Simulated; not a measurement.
# CH$_{8}$AlBSi$_{2}$: one change and its effect

System: CH$_{8}$AlBSi$_{2}$.
Method of run 1: RKS SPW92 (LDA)/def2-TZVPP.

The geometry comes from this level: PBE0-D4/def2-TZVP. Text and figures count atoms from 1; the logs count them from 0 in places.

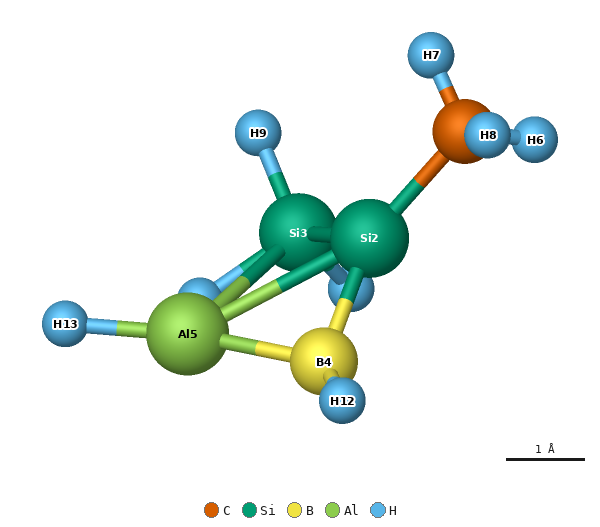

Fig. 1: The input geometry (ball-and-stick view, seen at a tilt; atoms are numbered from 1 in the order of the input). Sticks mark near contacts.

## The input, run 1
```yaml
crystal:
  periodic: [false, false, false]
  atoms:
    - {symbol: C, position_ang: [-2.279301, -0.488986, 0.149996]}
    - {symbol: Si, position_ang: [-0.536681, -0.036502, -0.396262]}
    - {symbol: Si, position_ang: [1.142799, -0.831065, 0.980651]}
    - {symbol: B, position_ang: [0.292421, 0.738029, -1.884537]}
    - {symbol: Al, position_ang: [1.679630, 1.405215, -0.585582]}
    - {symbol: H, position_ang: [-2.442867, -1.566593, 0.069861]}
    - {symbol: H, position_ang: [-2.456165, -0.192315, 1.186006]}
    - {symbol: H, position_ang: [-3.004450, 0.019136, -0.488305]}
    - {symbol: H, position_ang: [1.031445, -0.671194, 2.456692]}
    - {symbol: H, position_ang: [2.343109, 0.074400, 0.601261]}
    - {symbol: H, position_ang: [1.735299, -2.168108, 0.710004]}
    - {symbol: H, position_ang: [-0.141883, 1.229991, -2.879606]}
    - {symbol: H, position_ang: [2.657245, 2.453195, 0.094621]}
basis:
  gaussian: {orbitals: def2-TZVPP}
hamiltonian: {xc: lda}
output: {orbitals: {seedname: orbitals}}
```

Hardware: 4 CPU threads, shared host.

## Output (run 1)
```
Functional definition: SPW92
  exchange = slater_x
  correlation = pw_c
1666 factors; their error is unknown
mean field evaluation 1: about -24066.0785 eV, gradient 8.2e1 eV
mean field evaluation 2: about -23993.5598 eV, gradient 1.5e2 eV
mean field evaluation 4: about -24083.5777 eV, gradient 2.0e1 eV
mean field evaluation 8: about -24084.9718 eV, gradient 2.7e-1 eV
mean field evaluation 16: about -24084.9264 eV, gradient 2.0e-3 eV
mean field -24084.92644328 eV, -885.1047214411 hartree, gradient 4.7e-5 eV, S^2 0.000000; 0 other end points of the search recorded, 0 dependent functions left out
reference -24084.92649638 eV, -885.1047233924 hartree; 30, 30 occupied and 270, 270 virtual orbitals, 1666 factors
Total energy: -24084.92649638 eV, -885.1047233924 hartree
```

For run 2 the input was changed thus:
```diff
-hamiltonian: {xc: lda}
+correlation: {method: ccsd_t}
```

Predict how the results change.

The total energies belong to different methods, so their difference says nothing on which is more stable or more accurate. The HOMO goes from −5.24 to −7.36 eV. The LUMO goes from −2.41 to 1.64 eV.

## Output (run 2)
```
Functional definition: HF
  exchange = exact_x
  correlation = 0
1723 factors; integrals over basis functions are off by at most 1.1e-3 eV
mean field evaluation 1: about -24130.7455 eV, gradient 3.3e1 eV
mean field evaluation 2: about -24131.0749 eV, gradient 3.3e1 eV
mean field evaluation 4: about -24135.2170 eV, gradient 4.3e0 eV
mean field evaluation 8: about -24135.3432 eV, gradient 4.5e-1 eV
mean field evaluation 16: about -24135.3472 eV, gradient 3.6e-6 eV
mean field -24135.34718184 eV, -886.9576494066 hartree, gradient 3.6e-6 eV, S^2 0.000000; 0 other end points of the search recorded, 0 dependent functions left out
17 core orbitals not correlated: weight in the atoms' cores, before any rotation towards them, 1.000 or more for the frozen orbitals, at most 0.000 for the correlated occupied ones
reference -24135.34718184 eV, -886.9576494066 hartree; 13, 13 occupied and 270, 270 virtual orbitals, 1723 factors
second order -16.83745282 eV of doubles, -0.00000000 eV of singles
cycle   1  -17.91537292 eV  change    -1.1e0 eV  update   1.1e-1
cycle   2  -18.47375457 eV  change   -5.6e-1 eV  update   3.5e-2
cycle   3  -18.57437047 eV  change   -1.0e-1 eV  update   1.7e-2
cycle   4  -18.56712912 eV  change    7.2e-3 eV  update   5.6e-3
cycle   5  -18.56521467 eV  change    1.9e-3 eV  update   2.8e-3
cycle   6  -18.56503750 eV  change    1.8e-4 eV  update   1.2e-3
cycle   7  -18.56512844 eV  change   -9.1e-5 eV  update   4.7e-4
cycle   8  -18.56535456 eV  change   -2.3e-4 eV  update   2.1e-4
cycle   9  -18.56537639 eV  change   -2.2e-5 eV  update   7.2e-5
cycle  10  -18.56533332 eV  change    4.3e-5 eV  update   3.2e-5
cycle  11  -18.56534188 eV  change   -8.6e-6 eV  update   1.5e-5
perturbative correction -0.91510840 eV, -0.0336296134 hartree
Total energy: -24154.82763211 eV, -887.6735427500 hartree
```

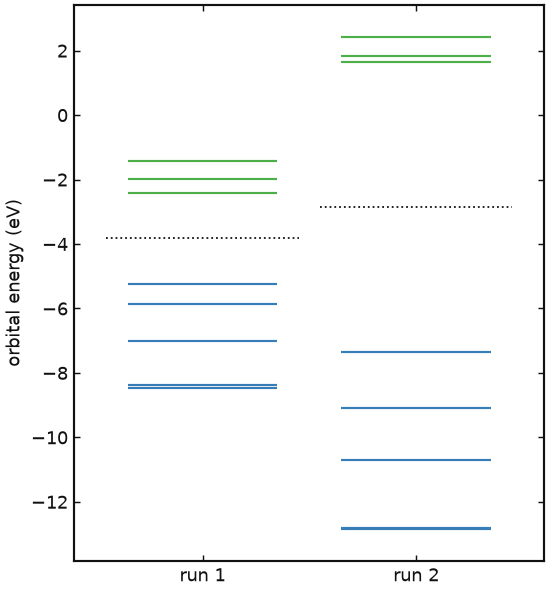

Fig. 2: The five highest filled and three lowest empty orbital energies of the two runs; the dotted lines part filled from empty levels. The HOMO–LUMO gap is 2.83 eV in run 1 and 9.00 eV in run 2.

## The two runs side by side

| quantity | run 1 | run 2 |
| --- | --- | --- |
| outcome | converged | converged |
| total energy (hartree) | −885.104723 | −887.673543 |
| HOMO (eV) | −5.24 | −7.36 |
| LUMO (eV) | −2.41 | 1.64 |
| basis functions | 300 | 300 |
| wall time (shared host) | 1.4 s | 89 s |
